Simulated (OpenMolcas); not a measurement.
# SiHF3 (SMILES F[SiH](F)F) at PBE0/def2-SVP

Aim: the vertical singlet–triplet gap of SiHF3 at PBE0/def2-SVP, from 2 runs. 

The calculation is run with OpenMolcas 26.06.

### 1 The molecule

SiHF3: 5 atoms, total charge 0, spin state singlet. As SMILES, `F[SiH](F)F`. The coordinates come from a PBE0-D4/def2-TZVP relaxation.

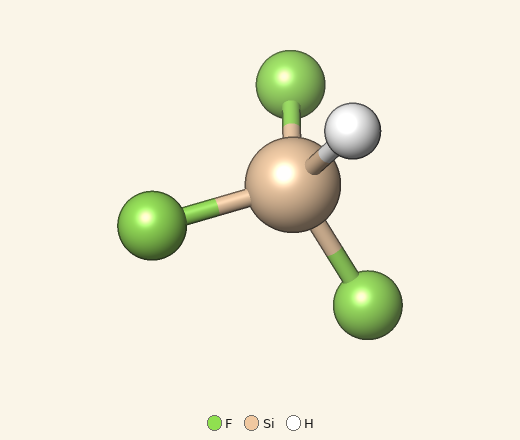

Viewed from a chosen angle; fluorine green, silicon light orange, hydrogen white.

### 2 The energy at PBE0/def2-SVP

File mol.xyz:

```xyz
5

F     -0.447100    -0.082200     1.491300
Si     0.040700     0.001700    -0.001800
F     -0.597100     1.281400    -0.657200
F     -0.495900    -1.263300    -0.767200
H      1.499400     0.062400    -0.065100
```

File job.inp:

```
* F3HSi Kohn-Sham DFT

&gateway
  baslib
  $CurrDir
  coord
  mol.xyz
  basis
  def2-SVP
  group
  NoSym

&seward

&scf
  ksdft
  PBE0
  prorbitals
  1 1
```

The basis set def2-SVP is read from a file made from the Basis Set Exchange's data (not shown).

Command:

```bash
$ export MOLCAS_MEM=1860
$ pymolcas job.inp > job.log
```

Log:

```text
--- Start Module: gateway ---
[...]
--- Stop Module: gateway /rc=_RC_ALL_IS_WELL_ ---
--- Start Module: seward ---
[...]
      Basis functions           65
--- Stop Module: seward /rc=_RC_ALL_IS_WELL_ ---
--- Start Module: scf ---
[...]
       Convergence after   9 Iterations
[...]
::    Total KS-DFT energy                            -589.0643595250
[...]
      Total spin, S                                     0.0000000000
[...]
      Total electronic charge=   42.000000
      Total            charge=   -0.000000
[...]
      Dipole Moment (debye):
      Origin of the operator (angstrom)=   -0.3095   -0.0129    0.0134
                   X=  1.3106E+00               Y=  5.4621E-02               Z= -5.7424E-02           Total=  1.3130E+00
      Quadrupole Moment (debye*angstrom):
[...]
--- Stop Module: scf /rc=_RC_ALL_IS_WELL_ ---
[...]
```

Wall time 3.6 s (1 thread of Arm Neoverse V2, shared host); peak memory 0.4 GiB.

### 3 The triplet, same level

mol.xyz is that of step 2.

File job.inp:

```
&GATEWAY
BasLib=$CurrDir
Coord=mol.xyz
Basis=def2-SVP
Group=NoSym
&SEWARD
&SCF
UHF
Spin=3
KSDFT=PBE0
PrOrbitals=1 1
```

The basis set def2-SVP is read from a file made from the Basis Set Exchange's data (not shown).

Command:

```bash
$ export MOLCAS_MEM=1860
$ pymolcas job.inp > job.log
```

Log:

```text
--- Start Module: gateway ---
[...]
--- Stop Module: gateway /rc=_RC_ALL_IS_WELL_ ---
--- Start Module: seward ---
[...]
      Basis functions           65
--- Stop Module: seward /rc=_RC_ALL_IS_WELL_ ---
--- Start Module: scf ---
[...]
       Convergence after  18 Iterations
[...]
::    Total KS-DFT energy                            -588.6869776276
[...]
      Total spin, S                                     1.0007814110
[...]
      Total electronic charge=   42.000000
      Total            charge=   -0.000000
[...]
      Dipole Moment (debye):
      Origin of the operator (angstrom)=   -0.3095   -0.0129    0.0134
                   X=  1.1762E+00               Y=  4.8170E-02               Z= -5.2412E-02           Total=  1.1784E+00
      Quadrupole Moment (debye*angstrom):
[...]
--- Stop Module: scf /rc=_RC_ALL_IS_WELL_ ---
[...]
```

Run time: 6.6 s. Hardware: 1 thread of Arm Neoverse V2, shared host; peak memory 0.4 GiB.

### 4 Outcome

Level: PBE0/def2-SVP.

| quantity | value |
| --- | --- |
| singlet: total energy | -589.06436 Eh |
| singlet: dipole moment | 1.31 D |
| singlet: HOMO energy | -11.09 eV |
| singlet: LUMO energy | 1.75 eV |
| singlet: HOMO–LUMO gap | 12.84 eV |
| triplet: total energy | -588.68698 Eh |
| triplet: dipole moment | 1.18 D |
| triplet: HOMO energy (highest over α and β) | -1.42 eV |
| triplet: ⟨S²⟩ | 2.002 |
| vertical energy of the triplet above the singlet | 10.269 eV |

What this shows: At this shape the triplet lies 10.27 eV (991 kJ/mol) above the singlet. Mulliken charges (triplet) run from -0.23 on F1 to +0.65 on Si2.
